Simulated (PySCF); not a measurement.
## NMR shielding calculation of C$_{3}$H$_{11}$OPSi

- system: C$_{3}$H$_{11}$OPSi, SMILES CC(C)O[SiH2]P
- method: GIAO PBE0/pcSseg-1 NMR shielding, non-relativistic, gas phase (PySCF 2.14.0)

The geometry comes from this level: GFN2-xTB. Figures and captions count atoms from 1; the log counts them from 0 in places.

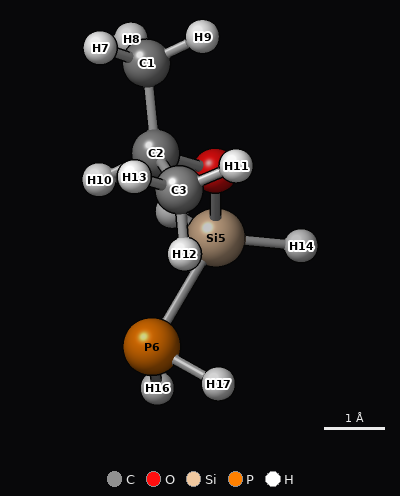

**Figure 1.** The structure (ball-and-stick view, seen at an oblique angle; atoms are numbered from 1 in the order of the input). Bond lengths as drawn: C–C 1.52 Å, C–H 1.09 to 1.10 Å, C–O 1.41 Å, H–P 1.38 Å, H–Si 1.46 to 1.47 Å, O–Si 1.61 Å and P–Si 2.25 Å.

## The input
```
{"job": {"kind": "nmr", "xc": "PBE0", "basis": "pcSseg-1"}, "charge": 0, "multiplicity": 1}
C     -2.162228    -0.744103     0.366323
C     -0.827990    -0.007807     0.353603
C     -0.982486     1.448228    -0.071881
O      0.033567    -0.661415    -0.552587
Si     1.593831    -1.036981    -0.388323
P      2.617907     0.578494     0.793430
H     -2.842334    -0.274088     1.070995
H     -2.010799    -1.781115     0.654585
H     -2.603367    -0.721916    -0.626824
H     -0.384997    -0.037626     1.359492
H     -1.384782     1.496995    -1.080855
H     -0.008471     1.934701    -0.058103
H     -1.648704     1.972416     0.607721
H      1.989093    -1.171349    -1.783061
H      1.778908    -2.275467     0.380284
H      3.845864    -0.051464     0.841422
H      2.989990     1.344528    -0.296296
```

The first line tells a small driver script what to run in PySCF; the rest is the geometry in Å.

Command:
```bash
OMP_NUM_THREADS=1 python <driver script> task.json out
```

## Log
```
coarse grid: 14416 points
cycle   1  E = -826.3635301021  dE =  4.706e-01  |g| = 7.088e-01  |ddm| = 3.486e+00
cycle   2  E = -826.2223446099  dE =  1.412e-01  |g| = 1.118e+00  |ddm| = 1.653e+00
cycle   3  E = -826.4583320677  dE = -2.360e-01  |g| = 1.202e-01  |ddm| = 1.196e+00
cycle   4  E = -826.4611338466  dE = -2.802e-03  |g| = 3.641e-02  |ddm| = 1.243e-01
cycle   5  E = -826.4614414260  dE = -3.076e-04  |g| = 4.664e-03  |ddm| = 3.219e-02
cycle   6  E = -826.4614462079  dE = -4.782e-06  |g| = 1.600e-03  |ddm| = 7.016e-03
final grid: 127776 points
cycle   7  E = -826.5074904415  dE = -2.521e-05  |g| = 1.122e-02  |ddm| = 2.776e-02
cycle   8  E = -826.5074706649  dE =  1.978e-05  |g| = 1.534e-02  |ddm| = 1.855e-02
cycle   9  E = -826.5075159762  dE = -4.531e-05  |g| = 1.597e-03  |ddm| = 1.090e-02
cycle  10  E = -826.5075165170  dE = -5.407e-07  |g| = 1.534e-04  |ddm| = 1.636e-03
cycle  11  E = -826.5075165213  dE = -4.391e-09  |g| = 6.274e-05  |ddm| = 2.102e-04
cycle  12  E = -826.5075165222  dE = -8.720e-10  |g| = 1.573e-05  |ddm| = 8.012e-05
```

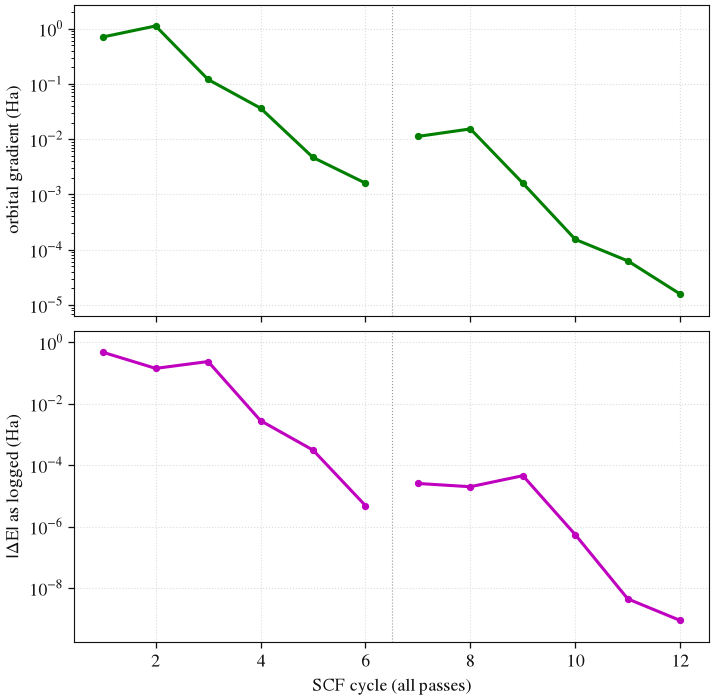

**Figure 2.** Convergence of the self-consistent field: orbital gradient and size of the energy change against the SCF cycle. The dotted line marks the change from a coarse to the final integration grid. The first 6 cycles use a coarse grid, the final grid takes over at cycle 7, and the field converges after 12 cycles in all.

```
converged SCF energy = -826.5075165222

GIAO shielding tensors (ppm)
atom      isotropic    diamagn.    paramagn.     s11        s22        s33       span
  0 C      160.480     246.892     -86.412    142.552    152.266    186.623     44.070
  1 C      117.977     242.630    -124.653     87.766    109.369    156.796     69.030
  2 C      158.598     249.214     -90.616    140.381    151.002    184.412     44.031
  3 O      286.539     400.151    -113.613    246.708    298.977    313.931     67.223
  4 Si     367.862     881.269    -513.406    300.071    354.382    449.134    149.063
  5 P      615.006     968.726    -353.720    540.593    622.751    681.675    141.081
  6 H       30.764      29.200       1.564     26.590     28.325     37.378     10.788
  7 H       30.236      29.705       0.531     25.957     28.474     36.277     10.320
  8 H       30.463      29.780       0.684     27.414     28.662     35.313      7.899
  9 H       27.560      32.492      -4.932     23.939     28.883     29.859      5.920
 10 H       30.546      31.051      -0.505     27.905     28.543     35.189      7.284
 11 H       30.466      32.093      -1.627     25.233     31.043     35.122      9.890
 12 H       30.762      30.396       0.366     26.586     28.257     37.443     10.857
 13 H       26.119      30.270      -4.152     21.694     24.974     31.687      9.993
 14 H       26.271      30.009      -3.738     21.723     25.422     31.668      9.945
 15 H       31.005      29.669       1.336     25.719     27.077     40.220     14.501
 16 H       30.417      31.011      -0.594     25.128     27.726     38.398     13.270
```

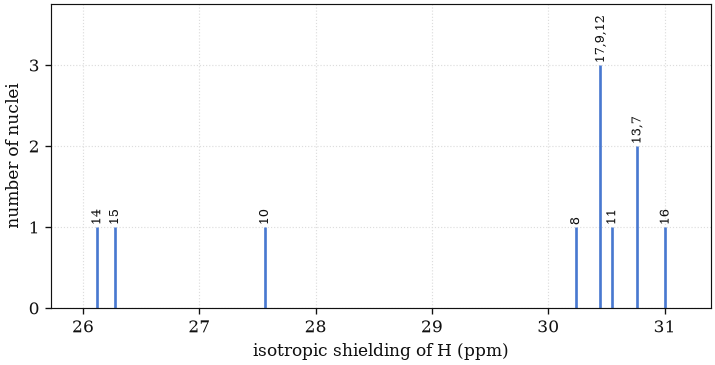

**Figure 3.** Isotropic shieldings of the hydrogen nuclei in this fixed geometry, labelled by atom number; shielding grows to the right, so chemical shift grows to the left. The least shielded is H14 (26.1 ppm), the most shielded H16 (31.0 ppm).

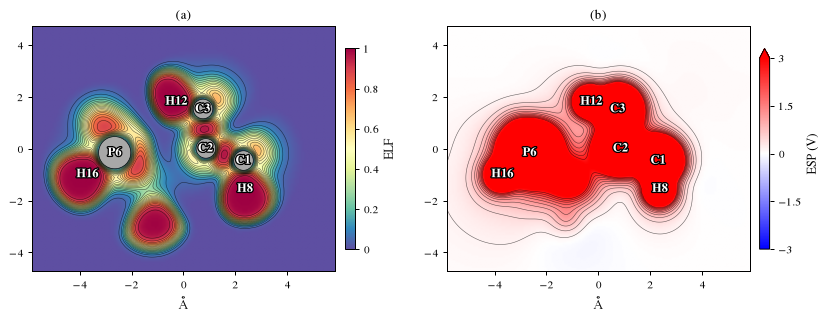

**Figure 4.** (a) electron localisation function; (b) molecular electrostatic potential on the plane of atoms C2, C1 and H8. Grey discs, where drawn, cover atomic cores. Atoms in the plane: C, P and H. C–C (1.52 Å): the ELF peaks at about 0.95 between the atoms, which marks a shared electron pair. C–H (1.09 Å): the ELF climbs to about 1 towards the hydrogen, as it does in any bond to H (a covalent bond by its length). P–H (1.38 Å): the ELF climbs to about 1 towards the hydrogen. The potential has no marked negative region in this plane.

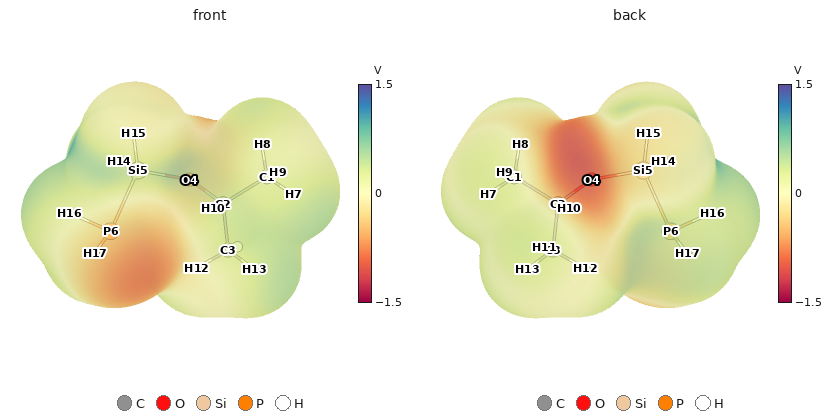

**Figure 5.** The molecular electrostatic potential painted on the density surface at 0.001 e/bohr³, seen at a tilt and from behind; the colour scale runs from red (negative) to blue (positive). A positive charge is drawn to the negative regions and a negative charge to the positive ones. Its dipole moment is 0.15 D.

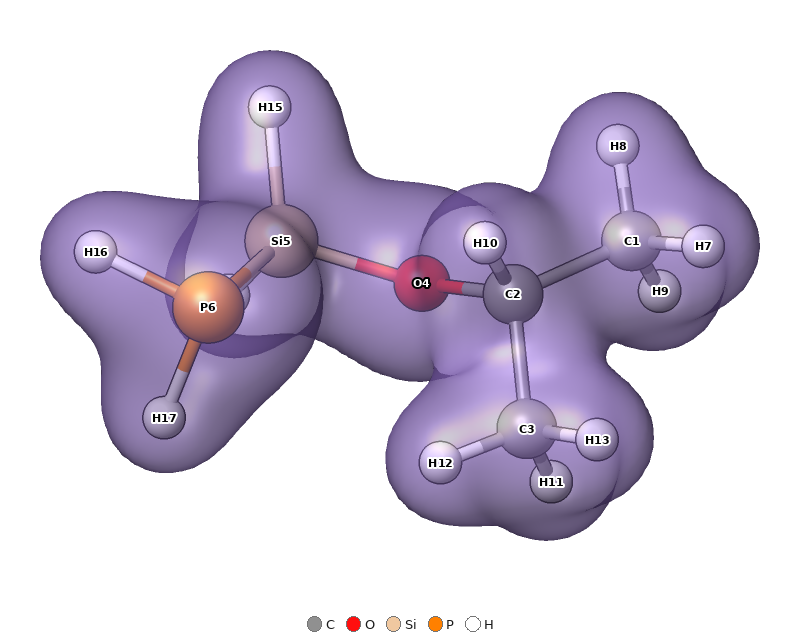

**Figure 6.** Isosurface of the electron density at 0.2 e/Å³ (purple), seen at a tilt. At this value the surface is in one piece. On the grid the lowest density along these lines, outside the cores, is 1.7 e/Å³ (C–O, 1.41 Å), 1.7 e/Å³ (C–C, 1.52 Å), 1 e/Å³ (Si–O, 1.61 Å) and 0.65 e/Å³ (Si–P, 2.25 Å).

## Results in brief

- outcome: converged
- total energy: −826.507517 hartree
- HOMO: −7.38 eV
- LUMO: 0.40 eV
- dipole moment: 0.15 D
- isotropic shielding, C: 118.0 to 160.5 ppm
- isotropic shielding, O: 286.5 ppm
- isotropic shielding, Si: 367.9 ppm
- isotropic shielding, P: 615.0 ppm
- isotropic shielding, H: 26.1 to 31.0 ppm
- hardware: 1 CPU thread, shared host
- wall time: 30 s
- peak memory: 0.78 GiB

Hardware used: one thread of Arm Neoverse V1. The machine was shared with other jobs.
